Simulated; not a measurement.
## Molecular dynamics, with input and output: SiH₂F₃ (part 1 of 3)

- system: SiH₂F₃, multiplicity 2
- method: UKS PBE-D4/def2-SVP

It belongs to a series of runs on one base structure; here: dynamics from the highest image of the converged band. Figures and captions count atoms from 1; the log counts them from 0 in places.

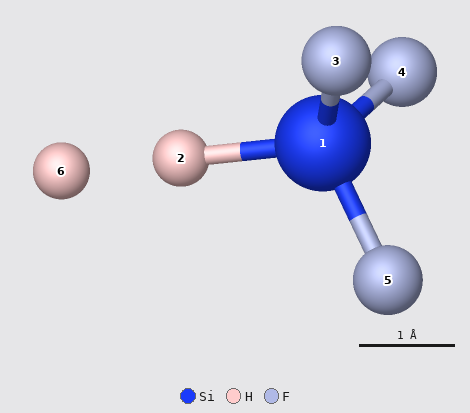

The structure as given in the input (ball-and-stick view, seen at a tilt; atoms are numbered from 1 in the order of the input).

The input:
```yaml
crystal:
  periodic: [false, false, false]
  atoms:
    - { symbol: Si, position_ang: [0.0004, 1.6e-05, 0.016862] }
    - { symbol: H, position_ang: [0.000269, 1.5e-05, 1.572374] }
    - { symbol: F, position_ang: [1.510895, 7.0e-06, -0.56071] }
    - { symbol: F, position_ang: [-0.754825, 1.308171, -0.560627] }
    - { symbol: F, position_ang: [-0.75483, -1.308166, -0.560561] }
    - { symbol: H, position_ang: [-0.00031, -4.3e-05, 2.884165] }
magnetization:
  spin_polarized: true
  initial_magnetization: 1
basis:
  gaussian: { orbitals: def2-SVP }
hamiltonian:
  xc: pbe
  dispersion: d4
md:
  timestep: 0.5
  n_steps: 200
  ensemble: nve
  temperature: 100.0
  initial_velocities: maxwell_boltzmann
  seed: 5520
```

Hardware: 2 threads of Intel Xeon (Emerald Rapids), 192 GiB of memory available, shared host.

Launch command:
```bash
dft run input.yaml --threads 2 --pin off --max-ram 3072MiB --backend cpu --events-out ev --progress --plain --runs-dir out
```

Log:
```
Engine: dft, x86_64-unknown-linux-gnu
Functional definition: PBE
  parameter kappa = 0.804
  parameter beta = 0.06672455060314922
  exchange = pbe_x(kappa = kappa, mu = beta*pi^2/3)
  correlation = pbe_c(beta = beta)
756 factors; their error is unknown
mean field evaluation 1: about -16038.2876 eV, gradient 3.5e1 eV
mean field evaluation 2: about -16027.0220 eV, gradient 7.0e1 eV
mean field evaluation 4: about -16042.0435 eV, gradient 6.6e-1 eV
mean field evaluation 8: about -16041.9937 eV, gradient 6.0e-2 eV
mean field -16041.99369553 eV, -589.5323946569 hartree, gradient 3.7e-5 eV, S^2 0.753069; 0 other end points of the search recorded, 0 dependent functions left out
the calculation of the forces begins
reference -16041.99372756 eV, -589.5323958340 hartree; 22, 21 occupied and 48, 49 virtual orbitals, 756 factors
md step     0: t =     0.00 fs  T =   100.0 K  F+E_penalty+E_count = -16042.08274011 eV  E_kin = 0.051704 eV  conserved = -16042.03103611 eV  (25 SCF iters)
these checks for a lower state are left out or cut short: starts, cluster_reference, orbital_swaps, neighbouring_geometries, increment
756 factors; their error is unknown
mean field evaluation 16: about -16042.0464 eV, gradient 1.8e-1 eV
mean field -16041.99354995 eV, -589.5323893067 hartree, gradient 1.9e-5 eV, S^2 0.753062; 0 other end points of the search recorded, 0 dependent functions left out
the calculation of the forces begins
reference -16041.99358195 eV, -589.5323904830 hartree; 22, 21 occupied and 48, 49 virtual orbitals, 756 factors
md step     1: t =     0.50 fs  T =    99.7 K  F+E_penalty+E_count = -16042.08259099 eV  E_kin = 0.051555 eV  conserved = -16042.03103572 eV  (23 SCF iters)
[... from here on the SCF iterations and repeated set-up lines of each step are left out, up to the last step ...]
md step     2: t =     1.00 fs  T =    98.5 K  F+E_penalty+E_count = -16042.08198815 eV  E_kin = 0.050954 eV  conserved = -16042.03103438 eV  (23 SCF iters)
md step     3: t =     1.50 fs  T =    96.5 K  F+E_penalty+E_count = -16042.08095083 eV  E_kin = 0.049919 eV  conserved = -16042.03103189 eV  (23 SCF iters)
md step     4: t =     2.00 fs  T =    93.8 K  F+E_penalty+E_count = -16042.07951323 eV  E_kin = 0.048484 eV  conserved = -16042.03102888 eV  (23 SCF iters)
md step     5: t =     2.50 fs  T =    90.3 K  F+E_penalty+E_count = -16042.07772113 eV  E_kin = 0.046696 eV  conserved = -16042.03102485 eV  (23 SCF iters)
md step     6: t =     3.00 fs  T =    86.3 K  F+E_penalty+E_count = -16042.07563200 eV  E_kin = 0.044612 eV  conserved = -16042.03102047 eV  (23 SCF iters)
md step     7: t =     3.50 fs  T =    81.8 K  F+E_penalty+E_count = -16042.07331109 eV  E_kin = 0.042295 eV  conserved = -16042.03101597 eV  (23 SCF iters)
md step     8: t =     4.00 fs  T =    77.0 K  F+E_penalty+E_count = -16042.07082879 eV  E_kin = 0.039817 eV  conserved = -16042.03101132 eV  (23 SCF iters)
md step     9: t =     4.50 fs  T =    72.0 K  F+E_penalty+E_count = -16042.06825827 eV  E_kin = 0.037252 eV  conserved = -16042.03100671 eV  (23 SCF iters)
md step    10: t =     5.00 fs  T =    67.1 K  F+E_penalty+E_count = -16042.06567244 eV  E_kin = 0.034670 eV  conserved = -16042.03100229 eV  (24 SCF iters)
md step    11: t =     5.50 fs  T =    62.2 K  F+E_penalty+E_count = -16042.06314128 eV  E_kin = 0.032143 eV  conserved = -16042.03099821 eV  (24 SCF iters)
md step    12: t =     6.00 fs  T =    57.5 K  F+E_penalty+E_count = -16042.06072933 eV  E_kin = 0.029735 eV  conserved = -16042.03099431 eV  (23 SCF iters)
md step    13: t =     6.50 fs  T =    53.2 K  F+E_penalty+E_count = -16042.05849487 eV  E_kin = 0.027504 eV  conserved = -16042.03099121 eV  (23 SCF iters)
md step    14: t =     7.00 fs  T =    49.3 K  F+E_penalty+E_count = -16042.05648706 eV  E_kin = 0.025498 eV  conserved = -16042.03098869 eV  (23 SCF iters)
md step    15: t =     7.50 fs  T =    46.0 K  F+E_penalty+E_count = -16042.05474617 eV  E_kin = 0.023759 eV  conserved = -16042.03098675 eV  (23 SCF iters)
md step    16: t =     8.00 fs  T =    43.2 K  F+E_penalty+E_count = -16042.05330306 eV  E_kin = 0.022318 eV  conserved = -16042.03098540 eV  (23 SCF iters)
md step    17: t =     8.50 fs  T =    41.0 K  F+E_penalty+E_count = -16042.05217931 eV  E_kin = 0.021195 eV  conserved = -16042.03098460 eV  (23 SCF iters)
md step    18: t =     9.00 fs  T =    39.5 K  F+E_penalty+E_count = -16042.05138754 eV  E_kin = 0.020403 eV  conserved = -16042.03098409 eV  (23 SCF iters)
md step    19: t =     9.50 fs  T =    38.6 K  F+E_penalty+E_count = -16042.05093291 eV  E_kin = 0.019949 eV  conserved = -16042.03098423 eV  (23 SCF iters)
md step    20: t =    10.00 fs  T =    38.3 K  F+E_penalty+E_count = -16042.05081271 eV  E_kin = 0.019828 eV  conserved = -16042.03098477 eV  (23 SCF iters)
md step    21: t =    10.50 fs  T =    38.7 K  F+E_penalty+E_count = -16042.05101825 eV  E_kin = 0.020033 eV  conserved = -16042.03098572 eV  (27 SCF iters)
md step    22: t =    11.00 fs  T =    39.7 K  F+E_penalty+E_count = -16042.05153510 eV  E_kin = 0.020548 eV  conserved = -16042.03098687 eV  (23 SCF iters)
md step    23: t =    11.50 fs  T =    41.3 K  F+E_penalty+E_count = -16042.05234452 eV  E_kin = 0.021356 eV  conserved = -16042.03098826 eV  (24 SCF iters)
md step    24: t =    12.00 fs  T =    43.4 K  F+E_penalty+E_count = -16042.05342358 eV  E_kin = 0.022434 eV  conserved = -16042.03098957 eV  (24 SCF iters)
md step    25: t =    12.50 fs  T =    45.9 K  F+E_penalty+E_count = -16042.05474711 eV  E_kin = 0.023756 eV  conserved = -16042.03099129 eV  (24 SCF iters)
md step    26: t =    13.00 fs  T =    48.9 K  F+E_penalty+E_count = -16042.05628689 eV  E_kin = 0.025294 eV  conserved = -16042.03099311 eV  (24 SCF iters)
md step    27: t =    13.50 fs  T =    52.3 K  F+E_penalty+E_count = -16042.05801347 eV  E_kin = 0.027019 eV  conserved = -16042.03099491 eV  (24 SCF iters)
md step    28: t =    14.00 fs  T =    55.9 K  F+E_penalty+E_count = -16042.05989697 eV  E_kin = 0.028900 eV  conserved = -16042.03099674 eV  (24 SCF iters)
md step    29: t =    14.50 fs  T =    59.8 K  F+E_penalty+E_count = -16042.06190790 eV  E_kin = 0.030909 eV  conserved = -16042.03099848 eV  (24 SCF iters)
md step    30: t =    15.00 fs  T =    63.9 K  F+E_penalty+E_count = -16042.06401846 eV  E_kin = 0.033018 eV  conserved = -16042.03100004 eV  (24 SCF iters)
md step    31: t =    15.50 fs  T =    68.1 K  F+E_penalty+E_count = -16042.06620402 eV  E_kin = 0.035203 eV  conserved = -16042.03100137 eV  (24 SCF iters)
md step    32: t =    16.00 fs  T =    72.4 K  F+E_penalty+E_count = -16042.06844450 eV  E_kin = 0.037442 eV  conserved = -16042.03100225 eV  (24 SCF iters)
md step    33: t =    16.50 fs  T =    76.8 K  F+E_penalty+E_count = -16042.07072654 eV  E_kin = 0.039724 eV  conserved = -16042.03100260 eV  (25 SCF iters)
md step    34: t =    17.00 fs  T =    81.3 K  F+E_penalty+E_count = -16042.07304545 eV  E_kin = 0.042043 eV  conserved = -16042.03100226 eV  (25 SCF iters)
md step    35: t =    17.50 fs  T =    85.9 K  F+E_penalty+E_count = -16042.07540771 eV  E_kin = 0.044407 eV  conserved = -16042.03100108 eV  (25 SCF iters)
md step    36: t =    18.00 fs  T =    90.6 K  F+E_penalty+E_count = -16042.07783396 eV  E_kin = 0.046835 eV  conserved = -16042.03099920 eV  (25 SCF iters)
md step    37: t =    18.50 fs  T =    95.5 K  F+E_penalty+E_count = -16042.08036075 eV  E_kin = 0.049365 eV  conserved = -16042.03099577 eV  (25 SCF iters)
md step    38: t =    19.00 fs  T =   100.7 K  F+E_penalty+E_count = -16042.08304564 eV  E_kin = 0.052055 eV  conserved = -16042.03099094 eV  (25 SCF iters)
md step    39: t =    19.50 fs  T =   106.3 K  F+E_penalty+E_count = -16042.08596949 eV  E_kin = 0.054985 eV  conserved = -16042.03098492 eV  (30 SCF iters)
md step    40: t =    20.00 fs  T =   112.7 K  F+E_penalty+E_count = -16042.08923824 eV  E_kin = 0.058261 eV  conserved = -16042.03097700 eV  (30 SCF iters)
md step    41: t =    20.50 fs  T =   119.9 K  F+E_penalty+E_count = -16042.09298634 eV  E_kin = 0.062019 eV  conserved = -16042.03096769 eV  (30 SCF iters)
md step    42: t =    21.00 fs  T =   128.5 K  F+E_penalty+E_count = -16042.09737384 eV  E_kin = 0.066416 eV  conserved = -16042.03095764 eV  (30 SCF iters)
md step    43: t =    21.50 fs  T =   138.5 K  F+E_penalty+E_count = -16042.10257879 eV  E_kin = 0.071630 eV  conserved = -16042.03094837 eV  (25 SCF iters)
md step    44: t =    22.00 fs  T =   150.5 K  F+E_penalty+E_count = -16042.10877714 eV  E_kin = 0.077834 eV  conserved = -16042.03094305 eV  (30 SCF iters)
md step    45: t =    22.50 fs  T =   164.7 K  F+E_penalty+E_count = -16042.11610047 eV  E_kin = 0.085153 eV  conserved = -16042.03094755 eV  (30 SCF iters)
md step    46: t =    23.00 fs  T =   181.0 K  F+E_penalty+E_count = -16042.12455701 eV  E_kin = 0.093585 eV  conserved = -16042.03097153 eV  (28 SCF iters)
md step    47: t =    23.50 fs  T =   199.0 K  F+E_penalty+E_count = -16042.13390077 eV  E_kin = 0.102872 eV  conserved = -16042.03102866 eV  (29 SCF iters)
md step    48: t =    24.00 fs  T =   217.2 K  F+E_penalty+E_count = -16042.14344959 eV  E_kin = 0.112315 eV  conserved = -16042.03113446 eV  (29 SCF iters)
md step    49: t =    24.50 fs  T =   233.2 K  F+E_penalty+E_count = -16042.15187208 eV  E_kin = 0.120560 eV  conserved = -16042.03131196 eV  (29 SCF iters)
md step    50: t =    25.00 fs  T =   242.2 K  F+E_penalty+E_count = -16042.15685347 eV  E_kin = 0.125220 eV  conserved = -16042.03163357 eV  (29 SCF iters)
md step    51: t =    25.50 fs  T =   236.9 K  F+E_penalty+E_count = -16042.15443113 eV  E_kin = 0.122473 eV  conserved = -16042.03195827 eV  (28 SCF iters)
md step    52: t =    26.00 fs  T =   213.6 K  F+E_penalty+E_count = -16042.14218367 eV  E_kin = 0.110465 eV  conserved = -16042.03171865 eV  (29 SCF iters)
md step    53: t =    26.50 fs  T =   174.9 K  F+E_penalty+E_count = -16042.12215329 eV  E_kin = 0.090423 eV  conserved = -16042.03173079 eV  (29 SCF iters)
md step    54: t =    27.00 fs  T =   126.5 K  F+E_penalty+E_count = -16042.09670163 eV  E_kin = 0.065416 eV  conserved = -16042.03128543 eV  (29 SCF iters)
md step    55: t =    27.50 fs  T =    83.2 K  F+E_penalty+E_count = -16042.07362571 eV  E_kin = 0.043038 eV  conserved = -16042.03058799 eV  (29 SCF iters)
md step    56: t =    28.00 fs  T =    65.3 K  F+E_penalty+E_count = -16042.06387226 eV  E_kin = 0.033746 eV  conserved = -16042.03012647 eV  (29 SCF iters)
md step    57: t =    28.50 fs  T =    85.3 K  F+E_penalty+E_count = -16042.07439370 eV  E_kin = 0.044095 eV  conserved = -16042.03029882 eV  (24 SCF iters)
md step    58: t =    29.00 fs  T =   138.4 K  F+E_penalty+E_count = -16042.10255544 eV  E_kin = 0.071559 eV  conserved = -16042.03099606 eV  (30 SCF iters)
md step    59: t =    29.50 fs  T =   205.0 K  F+E_penalty+E_count = -16042.13769859 eV  E_kin = 0.105979 eV  conserved = -16042.03171938 eV  (30 SCF iters)
md step    60: t =    30.00 fs  T =   263.5 K  F+E_penalty+E_count = -16042.16829490 eV  E_kin = 0.136236 eV  conserved = -16042.03205877 eV  (30 SCF iters)
md step    61: t =    30.50 fs  T =   301.9 K  F+E_penalty+E_count = -16042.18806223 eV  E_kin = 0.156081 eV  conserved = -16042.03198112 eV  (27 SCF iters)
md step    62: t =    31.00 fs  T =   317.3 K  F+E_penalty+E_count = -16042.19611740 eV  E_kin = 0.164068 eV  conserved = -16042.03204982 eV  (29 SCF iters)
md step    63: t =    31.50 fs  T =   311.6 K  F+E_penalty+E_count = -16042.19276628 eV  E_kin = 0.161108 eV  conserved = -16042.03165800 eV  (29 SCF iters)
md step    64: t =    32.00 fs  T =   291.8 K  F+E_penalty+E_count = -16042.18222702 eV  E_kin = 0.150872 eV  conserved = -16042.03135520 eV  (30 SCF iters)
md step    65: t =    32.50 fs  T =   266.2 K  F+E_penalty+E_count = -16042.16880538 eV  E_kin = 0.137614 eV  conserved = -16042.03119122 eV  (30 SCF iters)
md step    66: t =    33.00 fs  T =   240.3 K  F+E_penalty+E_count = -16042.15525678 eV  E_kin = 0.124221 eV  conserved = -16042.03103568 eV  (30 SCF iters)
md step    67: t =    33.50 fs  T =   218.8 K  F+E_penalty+E_count = -16042.14401678 eV  E_kin = 0.113117 eV  conserved = -16042.03089940 eV  (25 SCF iters)
md step    68: t =    34.00 fs  T =   205.9 K  F+E_penalty+E_count = -16042.13723157 eV  E_kin = 0.106445 eV  conserved = -16042.03078658 eV  (25 SCF iters)
md step    69: t =    34.50 fs  T =   205.0 K  F+E_penalty+E_count = -16042.13670392 eV  E_kin = 0.106015 eV  conserved = -16042.03068929 eV  (25 SCF iters)
md step    70: t =    35.00 fs  T =   219.3 K  F+E_penalty+E_count = -16042.14397727 eV  E_kin = 0.113366 eV  conserved = -16042.03061078 eV  (29 SCF iters)
md step    71: t =    35.50 fs  T =   250.8 K  F+E_penalty+E_count = -16042.16026954 eV  E_kin = 0.129690 eV  conserved = -16042.03057957 eV  (29 SCF iters)
md step    72: t =    36.00 fs  T =   300.5 K  F+E_penalty+E_count = -16042.18604135 eV  E_kin = 0.155373 eV  conserved = -16042.03066785 eV  (29 SCF iters)
md step    73: t =    36.50 fs  T =   365.3 K  F+E_penalty+E_count = -16042.21992148 eV  E_kin = 0.188892 eV  conserved = -16042.03102932 eV  (29 SCF iters)
md step    74: t =    37.00 fs  T =   434.9 K  F+E_penalty+E_count = -16042.25664669 eV  E_kin = 0.224882 eV  conserved = -16042.03176440 eV  (29 SCF iters)
md step    75: t =    37.50 fs  T =   493.8 K  F+E_penalty+E_count = -16042.28725176 eV  E_kin = 0.255336 eV  conserved = -16042.03191581 eV  (29 SCF iters)
md step    76: t =    38.00 fs  T =   527.4 K  F+E_penalty+E_count = -16042.30575031 eV  E_kin = 0.272684 eV  conserved = -16042.03306678 eV  (29 SCF iters)
md step    77: t =    38.50 fs  T =   515.7 K  F+E_penalty+E_count = -16042.30028569 eV  E_kin = 0.266647 eV  conserved = -16042.03363825 eV  (27 SCF iters, 3 dispersion substeps)
md step    78: t =    39.00 fs  T =   447.8 K  F+E_penalty+E_count = -16042.26437115 eV  E_kin = 0.231548 eV  conserved = -16042.03282352 eV  (27 SCF iters, 3 dispersion substeps)
md step    79: t =    39.50 fs  T =   354.7 K  F+E_penalty+E_count = -16042.21393141 eV  E_kin = 0.183406 eV  conserved = -16042.03052510 eV  (27 SCF iters, 3 dispersion substeps)
md step    80: t =    40.00 fs  T =   302.1 K  F+E_penalty+E_count = -16042.18489947 eV  E_kin = 0.156218 eV  conserved = -16042.02868180 eV  (27 SCF iters, 3 dispersion substeps)
md step    81: t =    40.50 fs  T =   338.0 K  F+E_penalty+E_count = -16042.20422094 eV  E_kin = 0.174750 eV  conserved = -16042.02947078 eV  (27 SCF iters, 3 dispersion substeps)
md step    82: t =    41.00 fs  T =   441.6 K  F+E_penalty+E_count = -16042.26034925 eV  E_kin = 0.228331 eV  conserved = -16042.03201828 eV  (27 SCF iters, 3 dispersion substeps)
md step    83: t =    41.50 fs  T =   544.0 K  F+E_penalty+E_count = -16042.31506515 eV  E_kin = 0.281286 eV  conserved = -16042.03377877 eV  (28 SCF iters, 3 dispersion substeps)
md step    84: t =    42.00 fs  T =   590.9 K  F+E_penalty+E_count = -16042.33937772 eV  E_kin = 0.305543 eV  conserved = -16042.03383522 eV  (28 SCF iters, 3 dispersion substeps)
md step    85: t =    42.50 fs  T =   574.1 K  F+E_penalty+E_count = -16042.32971320 eV  E_kin = 0.296819 eV  conserved = -16042.03289449 eV  (28 SCF iters, 3 dispersion substeps)
md step    86: t =    43.00 fs  T =   518.0 K  F+E_penalty+E_count = -16042.29979871 eV  E_kin = 0.267842 eV  conserved = -16042.03195713 eV  (28 SCF iters, 3 dispersion substeps)
md step    87: t =    43.50 fs  T =   443.0 K  F+E_penalty+E_count = -16042.26010388 eV  E_kin = 0.229056 eV  conserved = -16042.03104774 eV  (29 SCF iters, 3 dispersion substeps)
md step    88: t =    44.00 fs  T =   370.9 K  F+E_penalty+E_count = -16042.22212207 eV  E_kin = 0.191760 eV  conserved = -16042.03036176 eV  (31 SCF iters, 3 dispersion substeps)
md step    89: t =    44.50 fs  T =   325.9 K  F+E_penalty+E_count = -16042.19847828 eV  E_kin = 0.168495 eV  conserved = -16042.02998310 eV  (25 SCF iters, 3 dispersion substeps)
md step    90: t =    45.00 fs  T =   321.1 K  F+E_penalty+E_count = -16042.19586524 eV  E_kin = 0.166003 eV  conserved = -16042.02986238 eV  (27 SCF iters, 3 dispersion substeps)
md step    91: t =    45.50 fs  T =   359.9 K  F+E_penalty+E_count = -16042.21613602 eV  E_kin = 0.186082 eV  conserved = -16042.03005416 eV  (28 SCF iters, 3 dispersion substeps)
md step    92: t =    46.00 fs  T =   434.5 K  F+E_penalty+E_count = -16042.25537710 eV  E_kin = 0.224653 eV  conserved = -16042.03072431 eV  (27 SCF iters, 3 dispersion substeps)
md step    93: t =    46.50 fs  T =   521.2 K  F+E_penalty+E_count = -16042.30127894 eV  E_kin = 0.269462 eV  conserved = -16042.03181653 eV  (27 SCF iters, 3 dispersion substeps)
md step    94: t =    47.00 fs  T =   595.5 K  F+E_penalty+E_count = -16042.34115787 eV  E_kin = 0.307893 eV  conserved = -16042.03326499 eV  (28 SCF iters, 3 dispersion substeps)
md step    95: t =    47.50 fs  T =   622.5 K  F+E_penalty+E_count = -16042.35662317 eV  E_kin = 0.321869 eV  conserved = -16042.03475455 eV  (27 SCF iters, 3 dispersion substeps)
md step    96: t =    48.00 fs  T =   565.8 K  F+E_penalty+E_count = -16042.32721129 eV  E_kin = 0.292536 eV  conserved = -16042.03467512 eV  (27 SCF iters, 3 dispersion substeps)
md step    97: t =    48.50 fs  T =   440.8 K  F+E_penalty+E_count = -16042.25976780 eV  E_kin = 0.227912 eV  conserved = -16042.03185622 eV  (27 SCF iters, 3 dispersion substeps)
md step    98: t =    49.00 fs  T =   333.0 K  F+E_penalty+E_count = -16042.20044917 eV  E_kin = 0.172196 eV  conserved = -16042.02825366 eV  (27 SCF iters, 3 dispersion substeps)
md step    99: t =    49.50 fs  T =   336.6 K  F+E_penalty+E_count = -16042.20228446 eV  E_kin = 0.174023 eV  conserved = -16042.02826189 eV  (23 SCF iters, 3 dispersion substeps)
md step   100: t =    50.00 fs  T =   451.0 K  F+E_penalty+E_count = -16042.26508014 eV  E_kin = 0.233159 eV  conserved = -16042.03192077 eV  (27 SCF iters, 3 dispersion substeps)
md step   101: t =    50.50 fs  T =   580.5 K  F+E_penalty+E_count = -16042.33497137 eV  E_kin = 0.300136 eV  conserved = -16042.03483515 eV  (26 SCF iters, 3 dispersion substeps)
md step   102: t =    51.00 fs  T =   637.5 K  F+E_penalty+E_count = -16042.36461162 eV  E_kin = 0.329638 eV  conserved = -16042.03497342 eV  (27 SCF iters, 3 dispersion substeps)
md step   103: t =    51.50 fs  T =   605.6 K  F+E_penalty+E_count = -16042.34659662 eV  E_kin = 0.313137 eV  conserved = -16042.03345969 eV  (27 SCF iters, 3 dispersion substeps)
md step   104: t =    52.00 fs  T =   522.1 K  F+E_penalty+E_count = -16042.30181225 eV  E_kin = 0.269944 eV  conserved = -16042.03186780 eV  (27 SCF iters, 3 dispersion substeps)
md step   105: t =    52.50 fs  T =   429.0 K  F+E_penalty+E_count = -16042.25245021 eV  E_kin = 0.221803 eV  conserved = -16042.03064683 eV  (28 SCF iters, 3 dispersion substeps)
md step   106: t =    53.00 fs  T =   357.0 K  F+E_penalty+E_count = -16042.21437968 eV  E_kin = 0.184576 eV  conserved = -16042.02980367 eV  (29 SCF iters, 3 dispersion substeps)
```

The PBE-D4/def2-SVP dynamics run behind this (6 atoms in its input) took 2.2 min of wall time on 2 threads of Intel Xeon Platinum 8559C (Emerald Rapids). The machine was shared with other jobs. The program was a development build.
